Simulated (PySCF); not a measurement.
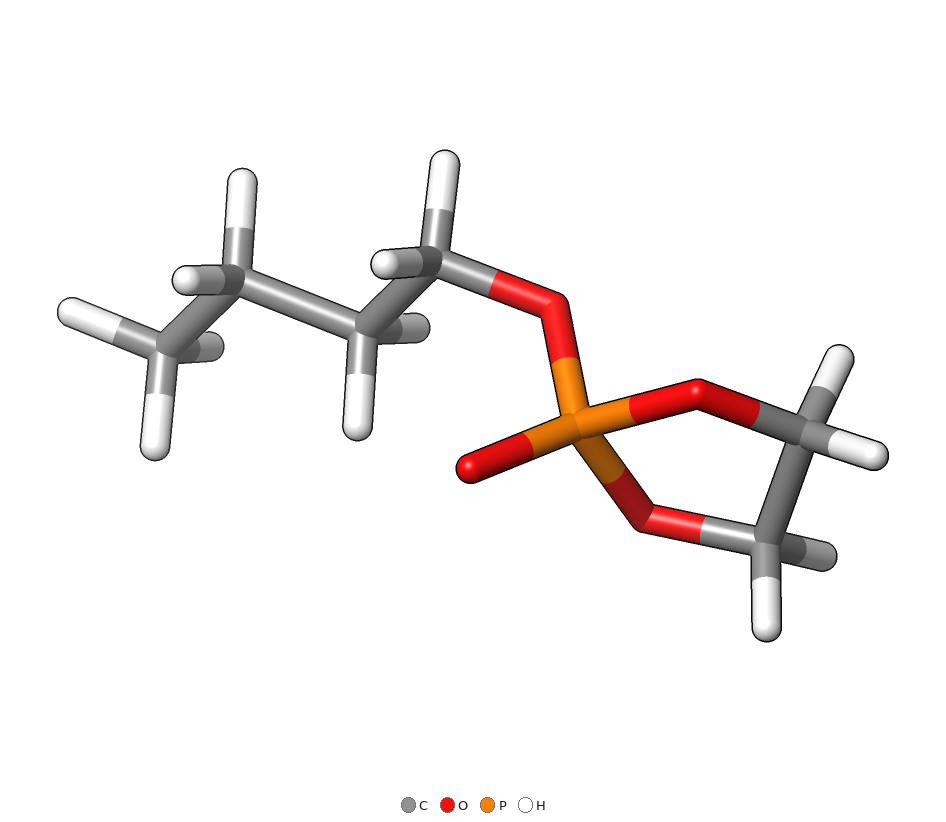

Computed geometry: PBE0-D3(BJ)/def2-SVP optimisation. No frequency run is at hand to confirm it as a minimum. Method: ωB97X-D/pcSseg-1 in chloroform (IEF-PCM) (PySCF 2.14.0).

### Estimate the dipole moment.

4.35 D.

### Estimate the HOMO energy (Kohn–Sham orbital).

−10.19 eV.

### Estimate the HOMO–LUMO gap.

13.14 eV.

The wB97X-D/pcSseg-1 NMR shielding run behind this (24 atoms in its input) took 69 s of wall time on one thread of Intel Xeon 6975P-C, with a peak memory of 1.6 GiB. The host was shared with other jobs.
